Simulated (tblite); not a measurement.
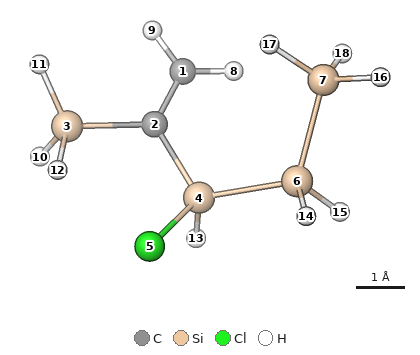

The structure as given in the input (ball-and-stick view, seen at a tilt; atoms are numbered from 1 in the order of the input).

# Geometry relaxation, with input and output: C₂H₁₁ClSi₄ (part 1 of 3)

C₂H₁₁ClSi₄, computed with GFN2-xTB geometry optimisation, gas phase (tblite 0.8.0).

It belongs to a series of runs on one base structure; here: C replaced by Si.

Input
```
{"job": {"kind": "relax", "xc": "GFN2-xTB", "basis": "xTB"}, "charge": 0, "multiplicity": 1}
C     -0.387900     1.191500     0.886600
C     -1.129900     0.424500     0.079200
Si    -2.799700    -0.186000     0.618700
Si    -0.562900    -0.117700    -1.586900
Cl    -1.476900    -1.975200    -2.028200
Si     1.612500    -0.407500    -1.756700
Si     2.745100    -0.201100     0.132400
H      0.585100     1.533500     0.558100
H     -0.808300     1.459500     1.852900
H     -3.757400     0.768200     0.010900
H     -2.956000    -0.283400     2.053600
H     -2.982500    -1.503700    -0.022900
H     -1.095200     0.865000    -2.545300
H      1.874900    -1.761800    -2.320200
H      2.081100     0.569700    -2.768000
H      4.067200    -0.811600    -0.040000
H      1.998900    -0.799200     1.246600
H      2.983100     1.241500     0.352900
```

The first line tells a small driver script what to run in tblite; the rest is the geometry in Å.

Run on 1 CPU thread, shared host.

Command:
```bash
OMP_NUM_THREADS=1 python <driver script> task.json out
```

The program's output
```
step      E/eV     max force
  0    -580.05379    2.137
  1    -580.21489    0.963
  2    -580.28759    0.924
  3    -580.31940    0.469
  4    -580.37766    0.678
  5    -580.41282    0.652
  6    -580.44565    0.377
  7    -580.47013    0.405
  8    -580.49482    0.423
  9    -580.51447    0.369
 10    -580.52941    0.348
 11    -580.54017    0.250
 12    -580.54561    0.217
 13    -580.54870    0.147
 14    -580.55255    0.159
 15    -580.55675    0.172
 16    -580.56083    0.163
 17    -580.56425    0.130
 18    -580.56714    0.124
 19    -580.56967    0.118
 20    -580.57171    0.104
 21    -580.57318    0.113
 22    -580.57464    0.145
 23    -580.57644    0.158
 24    -580.57823    0.119
 25    -580.57953    0.087
 26    -580.58034    0.057
 27    -580.58095    0.095
 28    -580.58166    0.107
 29    -580.58246    0.080
 30    -580.58317    0.059
 31    -580.58374    0.065
 32    -580.58428    0.055
 33    -580.58485    0.051
 34    -580.58543    0.060
 35    -580.58594    0.057
 36    -580.58629    0.050
 37    -580.58656    0.035
 38    -580.58683    0.039
 39    -580.58714    0.047
 40    -580.58746    0.048
 41    -580.58774    0.049
 42    -580.58799    0.045
 43    -580.58827    0.046
 44    -580.58858    0.043
 45    -580.58887    0.042
 46    -580.58911    0.038
 47    -580.58931    0.032
 48    -580.58951    0.033
 49    -580.58972    0.036
 50    -580.58993    0.036
 51    -580.59018    0.046
 52    -580.59050    0.051
 53    -580.59085    0.052
 54    -580.59118    0.044
 55    -580.59150    0.057
 56    -580.59185    0.068
 57    -580.59226    0.055
 58    -580.59265    0.055
 59    -580.59297    0.045
 60    -580.59328    0.055
 61    -580.59376    0.077
 62    -580.59452    0.094
 63    -580.59540    0.088
 64    -580.59613    0.055
 65    -580.59664    0.063
 66    -580.59720    0.074
 67    -580.59819    0.131
 68    -580.60001    0.187
 69    -580.60124    0.230
 70    -580.60488    0.110
 71    -580.60687    0.088
 72    -580.60781    0.077
 73    -580.60926    0.079
 74    -580.61013    0.073
 75    -580.61108    0.098
 76    -580.61186    0.100
 77    -580.61327    0.090
 78    -580.61588    0.082
 79    -580.61724    0.054
 80    -580.61801    0.064
 81    -580.61871    0.065
 82    -580.61947    0.072
 83    -580.62017    0.059
 84    -580.62096    0.070
 85    -580.62171    0.050
 86    -580.62228    0.048
 87    -580.62261    0.026
 88    -580.62273    0.027
 89    -580.62290    0.026
 90    -580.62310    0.029
 91    -580.62344    0.038
 92    -580.62383    0.042
 93    -580.62415    0.037
 94    -580.62430    0.039
 95    -580.62445    0.026
 96    -580.62455    0.022
 97    -580.62473    0.021
 98    -580.62496    0.026
 99    -580.62531    0.035
100    -580.62559    0.040
101    -580.62583    0.030
102    -580.62601    0.028
103    -580.62611    0.029
104    -580.62625    0.030
105    -580.62645    0.036
106    -580.62678    0.043
107    -580.62715    0.044
108    -580.62750    0.069
109    -580.62768    0.032
110    -580.62788    0.030
111    -580.62807    0.026
112    -580.62823    0.027
113    -580.62840    0.025
114    -580.62856    0.028
115    -580.62878    0.040
116    -580.62908    0.054
117    -580.62944    0.052
118    -580.62973    0.028
119    -580.62987    0.025
120    -580.62997    0.017
121    -580.63008    0.023
122    -580.63020    0.026
123    -580.63031    0.019
124    -580.63043    0.025
125    -580.63056    0.027
126    -580.63074    0.040
127    -580.63101    0.046
128    -580.63134    0.049
129    -580.63163    0.030
130    -580.63182    0.033
131    -580.63196    0.033
132    -580.63218    0.035
133    -580.63254    0.056
134    -580.63306    0.067
135    -580.63364    0.063
136    -580.63412    0.046
137    -580.63432    0.051
138    -580.63460    0.035
139    -580.63476    0.031
140    -580.63498    0.034
141    -580.63515    0.032
142    -580.63548    0.047
143    -580.63590    0.053
144    -580.63629    0.042
145    -580.63642    0.027
146    -580.63650    0.042
147    -580.63660    0.021
148    -580.63666    0.014
149    -580.63676    0.013
150    -580.63686    0.017
151    -580.63693    0.016
152    -580.63697    0.009
```

Trajectory as extended XYZ (Å, eV, eV/Å), 27 of the 153 frames kept, from step=0 to step=152
```
18
Properties=species:S:1:pos:R:3:forces:R:3 step=0 energy=-580.05379
C    -0.3879    1.1915    0.8866   -0.5880  -0.4060  -0.3670
C    -1.1299    0.4245    0.0792    0.3420   0.4320   1.0180
Si   -2.7997   -0.1860    0.6187   -1.0820  -0.3240  -0.4920
Si   -0.5629   -0.1177   -1.5869   -1.6710  -0.5670  -1.1720
Cl   -1.4769   -1.9752   -2.0282    0.4400   0.7370  -0.0760
Si    1.6125   -0.4075   -1.7567    1.0510  -0.6840  -1.7310
Si    2.7451   -0.2011    0.1324    0.9670   0.3160   1.0570
H     0.5851    1.5335    0.5581   -0.1230   0.2330   0.4280
H    -0.8083    1.4595    1.8529    0.5780   0.1830  -0.1820
H    -3.7574    0.7682    0.0109    0.0690  -0.1620   0.2180
H    -2.9560   -0.2834    2.0536    0.0310   0.0510   0.2830
H    -2.9825   -1.5037   -0.0229   -0.1630   0.2860   0.4580
H    -1.0952    0.8650   -2.5453   -0.1760  -0.1090  -0.0180
H     1.8749   -1.7618   -2.3202    0.0250   0.3470  -0.0350
H     2.0811    0.5697   -2.7680    0.0310  -0.1950   0.0500
H     4.0672   -0.8116   -0.0400   -0.0280   0.0000   0.2610
H     1.9989   -0.7992    1.2466    0.2340   0.0920   0.0760
H     2.9831    1.2415    0.3529    0.0630  -0.2300   0.2220
18
Properties=species:S:1:pos:R:3:forces:R:3 step=6 energy=-580.44565
C    -0.4228    1.1718    0.8642    0.1600   0.1510   0.2380
C    -1.1595    0.3803    0.0898    0.0350   0.1480  -0.0260
Si   -2.8839   -0.1919    0.6273    0.1060  -0.0340  -0.1480
Si   -0.6114   -0.1341   -1.6595    0.0360   0.3390   0.0890
Cl   -1.4547   -1.9261   -2.0877   -0.1090  -0.1050  -0.1810
Si    1.6568   -0.4356   -1.8309    0.1640  -0.0860  -0.2060
Si    2.7988   -0.1882    0.1510    0.1220  -0.0010  -0.0080
H     0.5557    1.5704    0.6162   -0.1020  -0.1630  -0.3240
H    -0.7195    1.5005    1.8560   -0.2470  -0.2030  -0.1380
H    -3.8098    0.7764    0.0298   -0.0820  -0.0680   0.1070
H    -2.9614   -0.2690    2.0793   -0.0620   0.0740   0.1100
H    -3.0536   -1.5240    0.0493   -0.2070   0.0330   0.1700
H    -1.1780    0.8676   -2.5865   -0.0820  -0.1590   0.0780
H     1.9169   -1.7878   -2.3931    0.0330   0.3190  -0.0140
H     2.1245    0.5609   -2.8240    0.0370  -0.2240   0.0490
H     4.1158   -0.8286    0.0380   -0.0490   0.0680   0.1720
H     2.0592   -0.7786    1.2784    0.1720   0.0780  -0.0480
H     3.0181    1.2424    0.4259    0.0760  -0.1660   0.0810
18
Properties=species:S:1:pos:R:3:forces:R:3 step=12 energy=-580.54561
C    -0.4291    1.1691    0.8643   -0.0320   0.0310  -0.0380
C    -1.1764    0.3950    0.0824   -0.0920  -0.1330  -0.1440
Si   -2.8981   -0.1906    0.6368    0.0200  -0.0020   0.0200
Si   -0.6029   -0.0988   -1.6695    0.0120  -0.0020   0.0210
Cl   -1.4613   -1.8923   -2.1679   -0.0230   0.0130   0.0120
Si    1.6904   -0.4367   -1.8577   -0.0600   0.0780   0.0800
Si    2.8425   -0.1907    0.1369    0.0350  -0.0320   0.0260
H     0.5351    1.5556    0.5524   -0.0870  -0.0340   0.0570
H    -0.7498    1.4728    1.8544    0.0460  -0.0520  -0.1280
H    -3.8647    0.7572    0.0759   -0.0290  -0.0040   0.0230
H    -2.9797   -0.2289    2.0955    0.0250   0.0830   0.0580
H    -3.1608   -1.5369    0.1374   -0.0130   0.0070   0.0140
H    -1.2597    0.8382   -2.5975    0.0450   0.0090   0.0490
H     1.9620   -1.7513   -2.4616    0.0030   0.0200   0.0180
H     2.1806    0.5117   -2.8696    0.0620   0.0400  -0.0180
H     4.1563   -0.8269    0.1331    0.1000  -0.0220  -0.0270
H     2.1371   -0.7516    1.2882   -0.0760  -0.0730   0.0290
H     3.0697    1.2114    0.4901    0.0630   0.0720  -0.0500
18
Properties=species:S:1:pos:R:3:forces:R:3 step=18 energy=-580.56714
C    -0.4566    1.1531    0.8280    0.0340  -0.0330   0.0590
C    -1.2019    0.3708    0.0541   -0.0120  -0.0350   0.0190
Si   -2.9112   -0.1932    0.6537   -0.0610   0.0080   0.0290
Si   -0.5984   -0.1018   -1.6802   -0.0140  -0.1050  -0.0560
Cl   -1.4757   -1.8823   -2.1851    0.0090  -0.0130  -0.0030
Si    1.7012   -0.4073   -1.8436    0.0420   0.0330   0.0990
Si    2.8747   -0.1988    0.1558   -0.0280   0.0030  -0.0560
H     0.5096    1.5374    0.5332    0.0230  -0.0020  -0.0700
H    -0.7664    1.4434    1.8190   -0.0580   0.0440   0.0570
H    -3.8901    0.7466    0.1028   -0.0360   0.0250  -0.0020
H    -2.9682   -0.1751    2.1183    0.0460   0.0290  -0.0290
H    -3.1962   -1.5388    0.1711   -0.0050  -0.0460   0.0370
H    -1.2594    0.8437   -2.5845    0.0150   0.0930  -0.0810
H     1.9690   -1.7143   -2.4589    0.0020  -0.0750   0.0170
H     2.2175    0.5107   -2.8723    0.0120   0.0910   0.0320
H     4.1975   -0.8302    0.1451   -0.0360  -0.0030  -0.0090
H     2.1340   -0.7715    1.2881    0.0460   0.0130  -0.0460
H     3.1118    1.2139    0.4789    0.0210  -0.0270   0.0030
18
Properties=species:S:1:pos:R:3:forces:R:3 step=23 energy=-580.57644
C    -0.4654    1.1343    0.8225   -0.0560  -0.0150  -0.0720
C    -1.2126    0.3509    0.0471    0.0080   0.0460   0.0310
Si   -2.9277   -0.1929    0.6597    0.0100  -0.0030  -0.0210
Si   -0.6043   -0.1141   -1.6947    0.0070   0.0760   0.0310
Cl   -1.4823   -1.8895   -2.1958   -0.0030  -0.0120  -0.0290
Si    1.7092   -0.3927   -1.8302   -0.0560  -0.0500  -0.1390
Si    2.8868   -0.1993    0.1532    0.0170   0.0230   0.0100
H     0.4955    1.5235    0.5114    0.0000  -0.0280   0.0170
H    -0.7838    1.4417    1.8085    0.0150  -0.0110  -0.0250
H    -3.9127    0.7487    0.1139    0.0120  -0.0320   0.0070
H    -2.9484   -0.1419    2.1247    0.0080   0.0040  -0.0270
H    -3.2126   -1.5503    0.2004   -0.0150   0.0210   0.0530
H    -1.2428    0.8647   -2.5959    0.0590  -0.0540   0.0140
H     1.9714   -1.7106   -2.4438    0.0050   0.0560   0.0410
H     2.2338    0.5376   -2.8532   -0.0380  -0.0060   0.0920
H     4.2057   -0.8351    0.1440   -0.0050  -0.0240  -0.0180
H     2.1439   -0.7785    1.2767    0.0250   0.0120   0.0090
H     3.1378    1.2099    0.4750    0.0090  -0.0040   0.0270
18
Properties=species:S:1:pos:R:3:forces:R:3 step=29 energy=-580.58246
C    -0.4798    1.1289    0.8062    0.0340   0.0070   0.0390
C    -1.2300    0.3454    0.0368    0.0100   0.0100  -0.0420
Si   -2.9399   -0.1934    0.6635    0.0410   0.0110  -0.0150
Si   -0.6059   -0.1159   -1.6975   -0.0400  -0.0160  -0.0010
Cl   -1.4857   -1.8882   -2.2167   -0.0040   0.0160  -0.0080
Si    1.7018   -0.3900   -1.8316   -0.0020   0.0040   0.0800
Si    2.8967   -0.1963    0.1448    0.0150  -0.0100   0.0300
H     0.4887    1.5033    0.4992   -0.0200  -0.0070   0.0020
H    -0.7928    1.4364    1.7935    0.0040   0.0110  -0.0130
H    -3.9301    0.7388    0.1218   -0.0330   0.0060  -0.0310
H    -2.9313   -0.1134    2.1236   -0.0090   0.0030   0.0530
H    -3.2362   -1.5581    0.2446   -0.0080  -0.0310   0.0030
H    -1.2158    0.8664   -2.6083    0.0130  -0.0120  -0.0160
H     1.9803   -1.7021   -2.4326    0.0190  -0.0260  -0.0430
H     2.2351    0.5634   -2.8179   -0.0130   0.0330  -0.0320
H     4.2087   -0.8476    0.1357   -0.0060  -0.0090  -0.0390
H     2.1645   -0.7766    1.2731   -0.0060   0.0030   0.0300
H     3.1629    1.2052    0.4854    0.0030   0.0040   0.0030
18
Properties=species:S:1:pos:R:3:forces:R:3 step=35 energy=-580.58594
C    -0.4807    1.1259    0.8008   -0.0030   0.0180  -0.0040
C    -1.2379    0.3536    0.0264   -0.0140  -0.0520   0.0200
Si   -2.9421   -0.1910    0.6672   -0.0280   0.0010   0.0120
Si   -0.6098   -0.1219   -1.7019    0.0200  -0.0150   0.0030
Cl   -1.4948   -1.8851   -2.2345   -0.0180   0.0040   0.0090
Si    1.7003   -0.3916   -1.8159   -0.0010   0.0160   0.0140
Si    2.9037   -0.1975    0.1570   -0.0250  -0.0170  -0.0270
H     0.4900    1.4931    0.4951    0.0070   0.0090  -0.0070
H    -0.7955    1.4400    1.7850    0.0070   0.0000   0.0040
H    -3.9449    0.7249    0.1114    0.0140  -0.0250   0.0070
H    -2.9264   -0.0979    2.1320   -0.0100   0.0130  -0.0490
H    -3.2466   -1.5660    0.2746    0.0360   0.0320   0.0060
H    -1.1921    0.8607   -2.6275   -0.0140   0.0120  -0.0170
H     1.9926   -1.6927   -2.4414    0.0090   0.0210  -0.0070
H     2.2147    0.5832   -2.7961   -0.0100  -0.0040   0.0030
H     4.2074   -0.8626    0.1056   -0.0020   0.0010   0.0060
H     2.1753   -0.7721    1.2911    0.0180  -0.0020   0.0240
H     3.1779    1.2033    0.4949    0.0130  -0.0110   0.0030
18
Properties=species:S:1:pos:R:3:forces:R:3 step=41 energy=-580.58774
C    -0.4844    1.1245    0.7942    0.0070  -0.0200  -0.0060
C    -1.2399    0.3428    0.0265   -0.0020   0.0460  -0.0050
Si   -2.9457   -0.1883    0.6686   -0.0090  -0.0110   0.0030
Si   -0.6135   -0.1272   -1.7041    0.0040  -0.0060  -0.0070
Cl   -1.5100   -1.8815   -2.2415   -0.0130  -0.0080   0.0060
Si    1.6970   -0.3867   -1.8053   -0.0120  -0.0030  -0.0470
Si    2.9043   -0.2042    0.1624    0.0040   0.0020   0.0070
H     0.4864    1.4891    0.4861    0.0110   0.0140  -0.0120
H    -0.7953    1.4414    1.7785   -0.0040   0.0030   0.0050
H    -3.9558    0.7113    0.1053    0.0050   0.0050  -0.0150
H    -2.9294   -0.0776    2.1288   -0.0130   0.0180   0.0140
H    -3.2390   -1.5671    0.2936    0.0130  -0.0330  -0.0120
H    -1.1819    0.8575   -2.6396   -0.0090  -0.0050   0.0260
H     2.0050   -1.6752   -2.4497    0.0000   0.0100   0.0070
H     2.2010    0.5964   -2.7831   -0.0020   0.0090   0.0180
H     4.2054   -0.8711    0.0922    0.0080  -0.0180   0.0110
H     2.1923   -0.7712    1.3109    0.0090  -0.0090   0.0040
H     3.1946    1.1932    0.4998    0.0030   0.0050   0.0010
18
Properties=species:S:1:pos:R:3:forces:R:3 step=47 energy=-580.58931
C    -0.4814    1.1249    0.7900   -0.0190   0.0110  -0.0090
C    -1.2438    0.3477    0.0245    0.0180  -0.0020   0.0080
Si   -2.9481   -0.1913    0.6684    0.0280   0.0100  -0.0120
Si   -0.6192   -0.1353   -1.7034   -0.0200   0.0200   0.0040
Cl   -1.5299   -1.8824   -2.2389    0.0030  -0.0070   0.0040
Si    1.6901   -0.3826   -1.8039    0.0180  -0.0070   0.0120
Si    2.9030   -0.2112    0.1652    0.0240   0.0040   0.0180
H     0.4875    1.4930    0.4766   -0.0140  -0.0130   0.0020
H    -0.7914    1.4437    1.7742    0.0100   0.0050   0.0000
H    -3.9580    0.6995    0.0897   -0.0030  -0.0150  -0.0180
H    -2.9423   -0.0544    2.1271   -0.0120  -0.0040   0.0000
H    -3.2162   -1.5788    0.2996    0.0020   0.0080   0.0180
H    -1.1808    0.8535   -2.6373   -0.0170   0.0010   0.0040
H     2.0156   -1.6612   -2.4571   -0.0040  -0.0030  -0.0070
H     2.1872    0.6169   -2.7678    0.0030   0.0110   0.0100
H     4.2013   -0.8855    0.0858   -0.0060  -0.0080   0.0020
H     2.2111   -0.7748    1.3291   -0.0050   0.0000  -0.0300
H     3.2067    1.1846    0.5018   -0.0060  -0.0100  -0.0070
18
Properties=species:S:1:pos:R:3:forces:R:3 step=53 energy=-580.59085
C    -0.4836    1.1331    0.7842    0.0430  -0.0070   0.0230
C    -1.2437    0.3509    0.0237   -0.0270  -0.0190  -0.0030
Si   -2.9445   -0.1902    0.6666   -0.0360  -0.0110   0.0110
Si   -0.6259   -0.1373   -1.7050    0.0170  -0.0060   0.0110
Cl   -1.5466   -1.8840   -2.2338    0.0280   0.0170   0.0080
Si    1.6892   -0.3801   -1.7968   -0.0190   0.0150   0.0290
Si    2.9139   -0.2194    0.1695   -0.0240  -0.0190  -0.0420
H     0.4854    1.4925    0.4642    0.0190   0.0270   0.0090
H    -0.7842    1.4515    1.7717   -0.0070   0.0100  -0.0210
H    -3.9614    0.6736    0.0596    0.0030  -0.0110  -0.0150
H    -2.9642   -0.0297    2.1233    0.0040   0.0050  -0.0130
H    -3.1929   -1.5878    0.3233    0.0010  -0.0010   0.0170
H    -1.1956    0.8516   -2.6336   -0.0060  -0.0020  -0.0070
H     2.0242   -1.6456   -2.4702   -0.0060   0.0010  -0.0100
H     2.1750    0.6446   -2.7398    0.0100   0.0020  -0.0050
H     4.2018   -0.9109    0.0820    0.0150   0.0060   0.0020
H     2.2238   -0.7818    1.3324   -0.0270  -0.0080   0.0050
H     3.2206    1.1754    0.5023    0.0140   0.0000   0.0010
18
Properties=species:S:1:pos:R:3:forces:R:3 step=58 energy=-580.59265
C    -0.4776    1.1351    0.7795   -0.0360   0.0090  -0.0130
C    -1.2450    0.3506    0.0269    0.0220   0.0290   0.0190
Si   -2.9487   -0.1910    0.6662    0.0230  -0.0020  -0.0070
Si   -0.6305   -0.1361   -1.7022   -0.0150   0.0100   0.0070
Cl   -1.5514   -1.8809   -2.2238    0.0140  -0.0320  -0.0080
Si    1.6827   -0.3719   -1.7863    0.0130   0.0070  -0.0530
Si    2.9224   -0.2355    0.1668    0.0010  -0.0010   0.0400
H     0.4883    1.5001    0.4530   -0.0070  -0.0170   0.0120
H    -0.7798    1.4654    1.7616    0.0020   0.0060   0.0250
H    -3.9673    0.6381    0.0157    0.0050  -0.0090  -0.0040
H    -2.9886    0.0034    2.1171    0.0000   0.0240   0.0040
H    -3.1679   -1.6017    0.3614   -0.0070  -0.0180   0.0080
H    -1.2153    0.8473   -2.6291    0.0180  -0.0030  -0.0020
H     2.0279   -1.6213   -2.4867   -0.0190   0.0150  -0.0040
H     2.1669    0.6756   -2.7056    0.0030  -0.0010  -0.0150
H     4.2072   -0.9360    0.0797   -0.0170   0.0140  -0.0040
H     2.2253   -0.7930    1.3295   -0.0070   0.0010  -0.0040
H     3.2429    1.1580    0.5000    0.0060  -0.0310  -0.0010
18
Properties=species:S:1:pos:R:3:forces:R:3 step=64 energy=-580.59613
C    -0.4779    1.1581    0.7809    0.0220  -0.0270   0.0290
C    -1.2439    0.3635    0.0389   -0.0230  -0.0260  -0.0360
Si   -2.9456   -0.1979    0.6639   -0.0080   0.0070   0.0150
Si   -0.6403   -0.1329   -1.6922    0.0320  -0.0080  -0.0130
Cl   -1.5379   -1.8959   -2.2072    0.0230   0.0140   0.0230
Si    1.6761   -0.3485   -1.7901    0.0080   0.0050   0.0430
Si    2.9228   -0.2700    0.1689   -0.0150   0.0170  -0.0420
H     0.4923    1.5068    0.4480   -0.0230   0.0220   0.0150
H    -0.7699    1.4978    1.7639   -0.0180  -0.0110  -0.0160
H    -3.9651    0.5604   -0.0679    0.0060  -0.0150   0.0120
H    -3.0338    0.0793    2.0996   -0.0020   0.0210  -0.0080
H    -3.1239   -1.6319    0.4373    0.0230   0.0300   0.0120
H    -1.2389    0.8366   -2.6249    0.0100  -0.0050   0.0070
H     2.0179   -1.5737   -2.5294    0.0010  -0.0050  -0.0230
H     2.1568    0.7324   -2.6690    0.0050   0.0090  -0.0340
H     4.2043   -0.9734    0.0724   -0.0280  -0.0470   0.0000
H     2.2126   -0.8154    1.3291    0.0090  -0.0060  -0.0100
H     3.2857    1.1110    0.5013   -0.0240   0.0260   0.0280
```

The GFN2-xTB geometry optimisation behind this (18 atoms in its input) took 3.1 s of wall time on one thread of Arm Neoverse N1, with a peak memory of 0.18 GiB. The machine was shared, so the time is rough.
